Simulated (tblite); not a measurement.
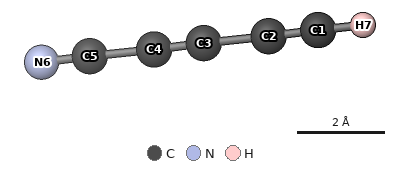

C5HN, before the relaxation. Style: ball-and-stick. Shown at a tilt.

Theory: GFN2-xTB geometry optimisation, gas phase in tblite 0.8.0.

```xyz
7

C    -2.6648    0.4102    0.1444
C    -1.4924    0.2342    0.1273
C     0.0433   -0.0092    0.1299
C     1.2192   -0.1814    0.1097
C     2.7404   -0.4259    0.1151
N     3.8830   -0.6021    0.0971
H    -3.7254    0.5789    0.1489
```

Question: Where does the relaxation end?

Answer: The atom that moves furthest after the best rigid fit is N6 (0.21 Å). By element the largest moves are N 0.21 Å, C 0.20 Å, H 0.17 Å. Among the contacts that change: C2–C3 1.555 → 1.350 Å, C4–C5 1.541 → 1.355 Å, C3–C4 1.189 → 1.217 Å, C1–H7 1.074 → 1.049 Å. The energy falls by 120.2 kJ/mol in 11 geometry steps.

Final geometry:

```xyz
7

C    -2.5259    0.3913    0.1412
C    -1.3334    0.2068    0.1326
C     0.0006    0.0010    0.1235
C     1.2030   -0.1841    0.1170
C     2.5421   -0.3925    0.1081
N     3.6790   -0.5707    0.1023
H    -3.5621    0.5528    0.1477
```

The end point in the same view:

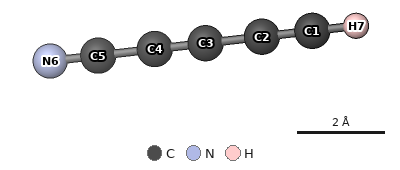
